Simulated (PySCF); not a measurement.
## Electronic structure of C2H10B4Si in real space

```tsv
atom	x (Å)	y (Å)	z (Å)
C	-0.4105	-1.1316	-0.6540
B	-0.6659	0.0796	0.2455
B	1.4718	0.2727	-1.4952
B	0.6379	1.2035	-0.2263
B	1.0198	-0.4639	0.0657
C	0.6884	-1.0336	-1.5469
H	-0.8286	-2.1178	-0.4319
Si	-1.8361	0.1795	1.8740
H	-2.5374	1.5006	1.9626
H	-1.0605	0.0003	3.1424
H	-2.8860	-0.8892	1.8373
H	2.5489	0.5200	-1.9593
H	0.9864	2.2071	0.3257
H	1.7285	-0.9686	0.8867
H	1.1004	-1.9462	-1.9878
H	-0.6982	1.2264	-0.4165
H	0.7125	1.3606	-1.5615
```

Geometry: PBE0-D3(BJ)/def2-SVP.

Computed with PBE0/pcSseg-1, SCF density, gas phase, non-relativistic (PySCF).

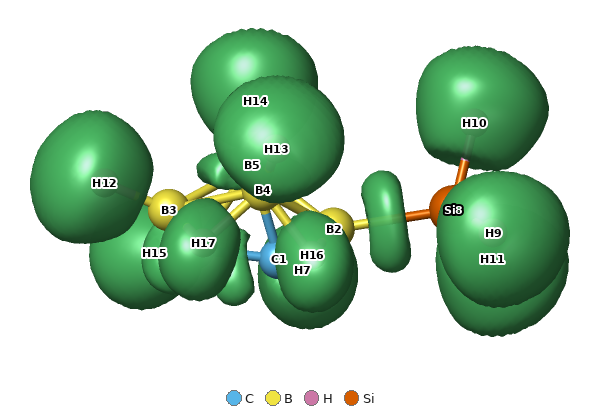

Figure 1. Isosurface of the ELF at 0.8 (green), seen from one side. Only the valence region is drawn (cores and ρ < 0.01 e/Å³ removed).

Describe the localisation domains.

Answer. The surface consists of one region between bonded B–B atoms (shared pairs), two regions between bonded B–C atoms (shared pairs), one region between bonded B–Si atoms (shared pairs), one region between bonded C–C atoms (shared pairs) and ten regions around hydrogen nuclei. Along the contacts the grid gives the following. C–C (1.42 Å): the ELF peaks at about 0.90 between the atoms: localised, covalent bonding. C–B (1.52 Å): the ELF peaks at about 0.95 between the atoms (localised, covalent bonding).

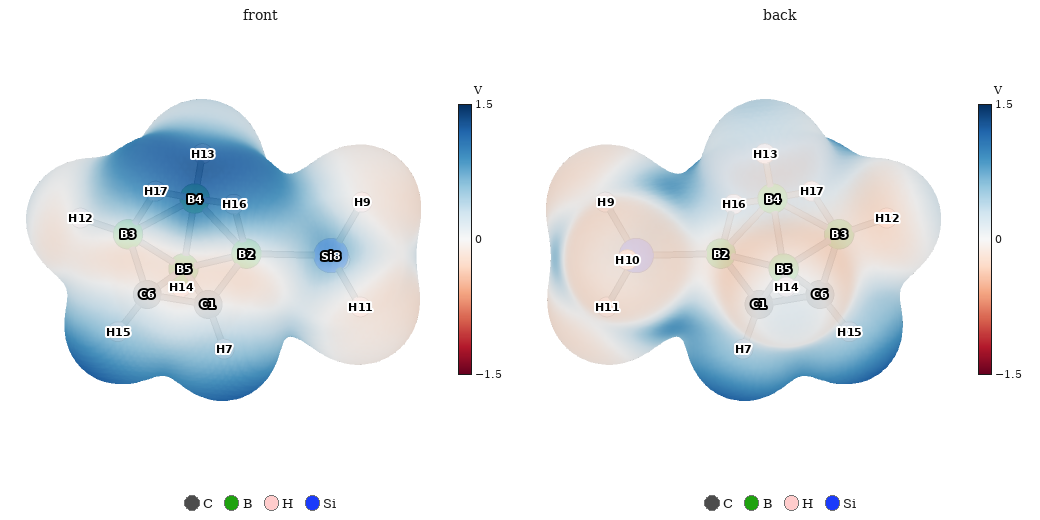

Figure 2. The molecular electrostatic potential painted on the density surface at 0.002 e/bohr³, seen from the front and from behind; the colour scale runs from red (negative) to blue (positive).

Which sites attract a positive test charge, and which a negative one?

Answer. A positive charge is drawn to the negative regions and a negative charge to the positive ones. The most negative region (about −0.3 V) lies over H14, the most positive (about +1.2 V) over the B and H atoms.

Time and hardware: the PBE0/pcSseg-1 NMR shielding run behind this (17 atoms in its input) took 29 s of wall time on one thread of Arm Neoverse V1, with a peak memory of 1 GiB. The host was shared with other jobs.
